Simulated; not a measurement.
# Random alloy of the monoclinic HfO2-TiO2 line, x = 0.3125 (96 atoms): from LDA to hybrid functionals

Aim: see how levels and forces of random alloy of the monoclinic HfO2-TiO2 line, x = 0.3125 (96 atoms) change from semilocal to hybrid functionals, and at what cost.

Main program and level: unnamed code; Kohn-Sham DFT, PBE, PAW (set soft_2), plane waves.

**1. Set-up**

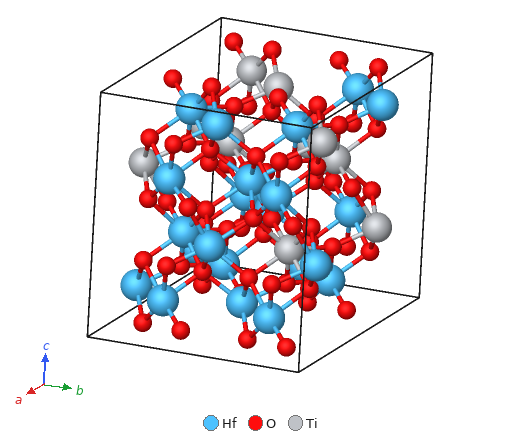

Start, viewed from a free direction; hafnium blue, oxygen red, titanium light grey.

The cell holds 96 atoms: 22 Hf, 64 O and 10 Ti. Cell: a = 10.119 Å, b = 10.218 Å, c = 10.473 Å, α = 90.0°, β = 99.6°, γ = 90.0°. It derives from HfO2 (monoclinic HfO2-TiO2) and TiO2, repeated 2×2×2. Monoclinic HfO2-TiO2: 96 atoms, 10 of 32 Hf sites given to Ti at random, cell and internal coordinates interpolated linearly between the end members (Vegard's rule); not relaxed, displaced by a Gaussian of 0.02 Å. Lattice constants are starting values near those of PBE.

Before any run, some limits are plain. The host structure and its lattice constant were typed by rule, without a check against the phase diagram. Sampling is at Γ alone, for a cell whose shortest periodic width is 10 Å. Spin–orbit coupling is left out, which matters for the levels of the heavy elements.

**2. Plane-wave single point**

The first run fixes the reference, at a cutoff of 420 eV.

input.yaml

```yaml
crystal:
  lattice:
    - [10.11912, 0.0, 0.0]
    - [0.0, 10.21755, 0.0]
    - [-1.74665, 0.0, 10.32681]
  atoms:
    - { symbol: Hf, position: [0.14078, 0.01865, 0.10298] }
    - { symbol: Hf, position: [0.35936, 0.27154, 0.14154] }
    - { symbol: Hf, position: [0.36581, 0.47866, 0.39662] }
    - { symbol: Hf, position: [0.13657, 0.23301, 0.35001] }
    - { symbol: O, position: [0.03674, 0.16525, 0.1757] }
    - { symbol: O, position: [0.46053, 0.41566, 0.0748] }
    - { symbol: O, position: [0.46272, 0.33514, 0.32437] }
    - { symbol: O, position: [0.03943, 0.08576, 0.42447] }
    - { symbol: O, position: [0.22624, 0.37766, 0.23976] }
    - { symbol: O, position: [0.27383, 0.12848, 0.01103] }
    - { symbol: O, position: [0.2739, 0.12022, 0.25867] }
    - { symbol: O, position: [0.22283, 0.36969, 0.48998] }
    - { symbol: Ti, position: [0.1361, 0.02031, 0.60721] }
    - { symbol: Ti, position: [0.36342, 0.26947, 0.64428] }
    - { symbol: Ti, position: [0.36079, 0.48346, 0.8961] }
    - { symbol: Ti, position: [0.13719, 0.23052, 0.85807] }
    - { symbol: O, position: [0.03734, 0.16721, 0.67408] }
    - { symbol: O, position: [0.46219, 0.41376, 0.57582] }
    - { symbol: O, position: [0.46287, 0.33515, 0.82812] }
    - { symbol: O, position: [0.03914, 0.08456, 0.92521] }
    - { symbol: O, position: [0.22318, 0.38145, 0.74099] }
    - { symbol: O, position: [0.27489, 0.12996, 0.50985] }
    - { symbol: O, position: [0.27847, 0.12397, 0.76423] }
    - { symbol: O, position: [0.22157, 0.36817, 0.98902] }
    - { symbol: Hf, position: [0.13817, 0.52157, 0.10461] }
    - { symbol: Hf, position: [0.35853, 0.76925, 0.1476] }
    - { symbol: Ti, position: [0.36263, 0.98164, 0.39557] }
    - { symbol: Hf, position: [0.13749, 0.73052, 0.35479] }
    - { symbol: O, position: [0.03717, 0.66623, 0.1722] }
    - { symbol: O, position: [0.46412, 0.91624, 0.07869] }
    - { symbol: O, position: [0.46524, 0.83436, 0.32577] }
    - { symbol: O, position: [0.03576, 0.58483, 0.42365] }
    - { symbol: O, position: [0.22361, 0.87909, 0.2388] }
    - { symbol: O, position: [0.27729, 0.62812, 0.01237] }
    - { symbol: O, position: [0.27593, 0.62216, 0.25788] }
    - { symbol: O, position: [0.22452, 0.87245, 0.48815] }
    - { symbol: Ti, position: [0.13676, 0.51991, 0.60134] }
    - { symbol: Ti, position: [0.36259, 0.77151, 0.64434] }
    - { symbol: Hf, position: [0.36293, 0.97758, 0.89593] }
    - { symbol: Hf, position: [0.13469, 0.73235, 0.85479] }
    - { symbol: O, position: [0.03738, 0.66448, 0.67597] }
    - { symbol: O, position: [0.4673, 0.91236, 0.57889] }
    - { symbol: O, position: [0.46582, 0.83466, 0.82418] }
    - { symbol: O, position: [0.0385, 0.58365, 0.92233] }
    - { symbol: O, position: [0.22233, 0.88008, 0.74154] }
    - { symbol: O, position: [0.27389, 0.63002, 0.50778] }
    - { symbol: O, position: [0.27702, 0.62109, 0.75964] }
    - { symbol: O, position: [0.22455, 0.8727, 0.99145] }
    - { symbol: Hf, position: [0.63882, 0.02012, 0.10415] }
    - { symbol: Hf, position: [0.8637, 0.27031, 0.14732] }
    - { symbol: Hf, position: [0.86198, 0.47538, 0.39801] }
    - { symbol: Hf, position: [0.64204, 0.23101, 0.35381] }
    - { symbol: O, position: [0.53674, 0.16577, 0.17353] }
    - { symbol: O, position: [0.96045, 0.41499, 0.07457] }
    - { symbol: O, position: [0.96366, 0.33342, 0.32746] }
    - { symbol: O, position: [0.53673, 0.08593, 0.42391] }
    - { symbol: O, position: [0.72861, 0.37529, 0.23875] }
    - { symbol: O, position: [0.7772, 0.13395, 0.00952] }
    - { symbol: O, position: [0.77603, 0.12056, 0.26258] }
    - { symbol: O, position: [0.72383, 0.37233, 0.48938] }
    - { symbol: Ti, position: [0.6354, 0.02046, 0.60497] }
    - { symbol: Hf, position: [0.8646, 0.26963, 0.6448] }
    - { symbol: Hf, position: [0.86346, 0.48062, 0.89654] }
    - { symbol: Hf, position: [0.63773, 0.23242, 0.85472] }
    - { symbol: O, position: [0.54098, 0.16817, 0.67478] }
    - { symbol: O, position: [0.95992, 0.41718, 0.57731] }
    - { symbol: O, position: [0.96447, 0.33604, 0.82572] }
    - { symbol: O, position: [0.53928, 0.0829, 0.92729] }
    - { symbol: O, position: [0.72132, 0.37555, 0.7368] }
    - { symbol: O, position: [0.77439, 0.12681, 0.51379] }
    - { symbol: O, position: [0.77523, 0.11837, 0.76216] }
    - { symbol: O, position: [0.72363, 0.36858, 0.9917] }
    - { symbol: Hf, position: [0.63945, 0.519, 0.10673] }
    - { symbol: Hf, position: [0.86267, 0.77302, 0.14697] }
    - { symbol: Hf, position: [0.86492, 0.98036, 0.39364] }
    - { symbol: Ti, position: [0.64252, 0.72908, 0.35361] }
    - { symbol: O, position: [0.5357, 0.6656, 0.17397] }
    - { symbol: O, position: [0.964, 0.91729, 0.07997] }
    [... 12 atom lines left out ...]
    - { symbol: O, position: [0.96491, 0.83702, 0.82797] }
    - { symbol: O, position: [0.53846, 0.58228, 0.92182] }
    - { symbol: O, position: [0.72157, 0.88141, 0.73951] }
    - { symbol: O, position: [0.77812, 0.62747, 0.50915] }
    - { symbol: O, position: [0.77571, 0.6228, 0.76012] }
    - { symbol: O, position: [0.72498, 0.87103, 0.99034] }
kpoints:
  mp_grid: { grid: [1, 1, 1] }
hamiltonian:
  xc: pbe
scf:
  occupations: { method: fermi_dirac, width: 0.025 }
output:
  forces: true
  stress: true
  populations: true
  dos:
    method: { smearing: { sigma: 0.08 } }
    de: 0.1
    projected: { site_lists: { Hf: [Hf], O: [O], Ti: [Ti] } }
  eigenvalues: true
  write_density: true
  write_potential: true
  volumetric_format: npy
```

Started as:

```sh
$ dft run input.yaml --threads 4 --pin off --max-ram 8192MiB --backend cpu --events-out ev --progress --plain --runs-dir out
```

Numbers of over 12 decimals in the logs are rounded to 6 here.

The log of the run:

```text
Engine: dft, x86_64-unknown-linux-gnu
Pseudopotentials: kind: paw
Pseudopotential: Hf, paw, valence charge 26, recommended cutoff 420 eV (normal), Hf.paw
Pseudopotential: O, paw, valence charge 6, recommended cutoff 420 eV (normal), O.paw
Pseudopotential: Ti, paw, valence charge 12, recommended cutoff 420 eV (normal), Ti.paw
[... 5 lines on functional and potentials left out ...]
Crystal: 96 atoms, lattice volume = 1067.716 Å³
Basis set: ecut = 420 eV, 20835 PW (Γ), exchange–correlation on 144×144×144 points (8 copies of the dense FFT grid, shifted against one another)
Bands: 646, of which v1, the nominal top of the filled ones, is band 538 counted from 1 (537 counted from 0)
Symmetry: 1 space group operations
Space group: P1 (ITA 1), of the structure as read, at distance tolerance 1.0e-4 Å
k-points: 1
[... 7 lines on functional and potentials left out ...]
Initial density: superposition of atomic densities (neutral atoms: chi_scale 0, normalization atom), corrected by the library's trained network
Initial wavefunctions: pseudopotential atomic-orbital guess
Functional: x = pbe(κ = 0.804, μ = 0.219515), c = pbe(β = 0.066725)
SCF iter   1: F=—  HF=-407335.740098 eV  |F-HF|=—  |Δ(HF+E_count)|=         —  Δρ=4.91e-3  dr2=3.31e-1  ethr=1.77e-3  ⟨swp⟩=5.0  Hψ=1980  notcnv=0  defer=70
preconditioner: auto → Resta (q_TF=auto, 2.732 Å⁻¹)  ε∞=5.6  [insulator: Δε(μ)=2.242 eV  Ē_g=16.836 eV  σ=0.025 eV  W_gap=1.00  n_scr=370 (ndim 8)  ℏωp=36.2 eV  f_vac=0.063  D(μ)=0.00/eV (n_scr^D=0)  ε∞_Penn≈5.6]
SCF iter   2: F=—  HF=-407335.703982 eV  |F-HF|=—  |Δ(HF+E_count)|=   3.61e-2  Δρ=2.73e-3  dr2=7.23e-2  ethr=3.08e-5  ⟨swp⟩=2.0  Hψ=1102  notcnv=0  defer=96
SCF iter   3: F=—  HF=-407335.701802 eV  |F-HF|=—  |Δ(HF+E_count)|=   2.18e-3  Δρ=1.54e-3  dr2=2.82e-2  ethr=6.72e-6  ⟨swp⟩=3.0  Hψ=1058  notcnv=0  defer=96
SCF iter   4: F=—  HF=-407335.700105 eV  |F-HF|=—  |Δ(HF+E_count)|=   1.70e-3  Δρ=6.69e-4  dr2=5.92e-3  ethr=2.62e-6  ⟨swp⟩=3.0  Hψ=1062  notcnv=0  defer=96
SCF iter   5: F=—  HF=-407335.699620 eV  |F-HF|=—  |Δ(HF+E_count)|=   4.85e-4  Δρ=2.55e-4  dr2=7.44e-4  ethr=5.50e-7  ⟨swp⟩=2.0  Hψ=916  notcnv=0  defer=96
SCF iter   6: F=—  HF=-407335.699628 eV  |F-HF|=—  |Δ(HF+E_count)|=   8.22e-6  Δρ=1.35e-4  dr2=1.89e-4  ethr=6.91e-8  ⟨swp⟩=2.0  Hψ=922  notcnv=0  defer=96
SCF iter   7: F=—  HF=-407335.699615 eV  |F-HF|=—  |Δ(HF+E_count)|=   1.32e-5  Δρ=6.04e-5  dr2=4.18e-5  ethr=1.76e-8  ⟨swp⟩=2.0  Hψ=1065  notcnv=0  defer=96
SCF iter   8: F=—  HF=-407335.701583 eV  |F-HF|=—  |Δ(HF+E_count)|=   1.97e-3  Δρ=2.38e-5  dr2=6.06e-6  ethr=3.89e-9  ⟨swp⟩=2.0  Hψ=1161  notcnv=0  defer=96
SCF iter   9: F=—  HF=-407335.701586 eV  |F-HF|=—  |Δ(HF+E_count)|=   2.82e-6  Δρ=1.31e-5  dr2=1.82e-6  ethr=5.63e-10  ⟨swp⟩=2.0  Hψ=1087  notcnv=0  defer=96
SCF iter  10: F=—  HF=-407335.701587 eV  |F-HF|=—  |Δ(HF+E_count)|=   8.71e-7  Δρ=6.60e-6  dr2=5.26e-7  ethr=1.69e-10  ⟨swp⟩=2.0  Hψ=1087  notcnv=0  defer=96
SCF iter  11: F=—  HF=-407335.701587 eV  |F-HF|=—  |Δ(HF+E_count)|=   6.52e-8  Δρ=3.31e-6  dr2=1.29e-7  ethr=4.89e-11  ⟨swp⟩=2.0  Hψ=1063  notcnv=0  defer=96
SCF iter  12: F=-407335.701587 eV  HF=-407335.701587 eV  |F-HF|=8.27e-9  |Δ(HF+E_count)|=   3.96e-9  Δρ=1.26e-6  dr2=1.92e-8  ethr=9.29e-12  ⟨swp⟩=14.0  Hψ=4646  notcnv=0
SCF 1 converged in 12 iterations: F = -407335.701587 eV  dr2 = 1.92e-8
  greatest PAW one-centre occupation: 0.999 electrons in one spin orbital (limit 2), on the Ti atom at site 60 (counted from 0), in its partial waves of l = 0
SCF converged after 12 iterations
Free energy (F): -407335.701587 eV
Harris-Foulkes:  -407335.701587 eV  (|F-HF|=8.27e-9)
Internal energy: -407335.701587 eV  (E = F + TS)
E sigma→0 (E₀):  -407335.701587 eV
Fermi energy:    13.891912 eV
--- Per-component energies (eV) ---
  E_band       = -2040.470351
  E_kinetic    = 23236.979448
  E_local      = -162253.573970  (includes V_loc(G=0)·N_el)
  E_nonlocal   = -24232.730833
  E_hartree    = 73489.728640
  E_xc         = -12322.524045
  E_vxc        = -13135.366022  (∫ρ·V_xc dr)
  E_paw        = -172979.899021  (= ΣΔE_a)
  E_vpaw       = 27364.614606  (= ΣTr[D̂ρ^β])
  E_aug_tail   = 0.160052  (compensation charges beyond the density's cutoff)
  E_ewald      = -132273.841858
  E_smearing   = -0.000000  (= −TS)
  E_closure    = -0.000000  (closes the sum)
  Σ components = -407335.701587   (vs F -407335.701587, Δ=0.00e0)
--- Forces (eV/Å), atoms counted from 1 ---
  atom   1  Hf    -0.11042479     0.56047627     0.72833771
  atom   2  Hf     0.28038791    -0.62235429     0.42079366
  atom   3  Hf    -1.50240916    -0.05059962    -0.45210835
  atom   4  Hf     1.13866690    -0.77785659     1.38186299
  atom   5  O     -0.36813538    -0.11732245    -0.72185790
  atom   6  O      0.38382807     0.97239884    -0.81109158
  atom   7  O      0.96808867    -0.45055591     0.16978646
  atom   8  O     -0.47811684    -0.86569248     0.87905252
  atom   9  O     -0.61563305     0.42971205    -0.31099788
  atom  10  O      0.22793852     0.23840348    -0.72645573
  atom  11  O      0.99376182    -0.89044605     1.00659191
  atom  12  O     -0.15991569     0.66409995     1.03539533
  atom  13  Ti    -0.09089530     1.09213476    -0.38444131
  atom  14  Ti    -0.28798513     0.55974866     0.43828691
[...]
atom  95  O      0.21566447     0.05919513     0.04280440
  atom  96  O      0.65866315     0.65121953    -0.58674202
  max |Σ_I F_I| component: 2.74e-5 eV/Å
--- Stress (GPa, compression-positive) ---
        4.028471       0.119366       0.631597
        0.119366       3.923567       0.173150
        0.631597       0.173150       4.673689
  P = ⅓ Tr σ = 4.2086 GPa (42.086 kbar)
--- Band table (eV) ---
  k-point 0: bands = ["-47.5210", "-47.4686", "-47.4625", "-47.4556", [... 630 levels ...], "19.7878", "19.7992", "19.8362", "19.8753", "19.9910", "20.0543", "20.0776", "20.1526", "20.2247", "20.2972", "20.3274", "20.4042"]
--- Löwdin populations: 96 sites ---
  site symbol       q [e]
     0     Hf     24.6188
     1     Hf     24.6110
     2     Hf     24.6184
[...]
95      O      6.6754
  spilling = 0.002705 (of n_electrons = 1076.000000)
```

Run time: 34 s. Hardware: 4 threads of AMD EPYC 7B13 (Zen 3), shared host; peak memory 2 GiB; 2.1 min of CPU time.

The run gave:

```
free energy                                      : -407335.7016 eV
free energy per atom                             : -4243.0802 eV/atom
SCF cycles                                       : 12
pressure                                         : 4.209 GPa
r.m.s. force component                           : 0.7323 eV/Å
longest force                                    : 2.597 eV/Å
Fermi energy                                     : 13.89 eV
gap (highest filled to lowest empty level) : 2.175 eV
spilling of the projection                       : 0.002705
```

The r.m.s. force component of 0.73 eV/Å and the pressure of 4.2 GPa set the scale for the differences below.

[end of part 1 of 3]

[Logs are printed without paths, hosts, clocks, repeated set-up lines and the standing remarks that a program may print on its own settings, such as how far it seeks lower states.]

[Hosts, paths, dates, database ids (printed as entryN), source tags and the programs' standing remarks are cut or masked in the printed files.]
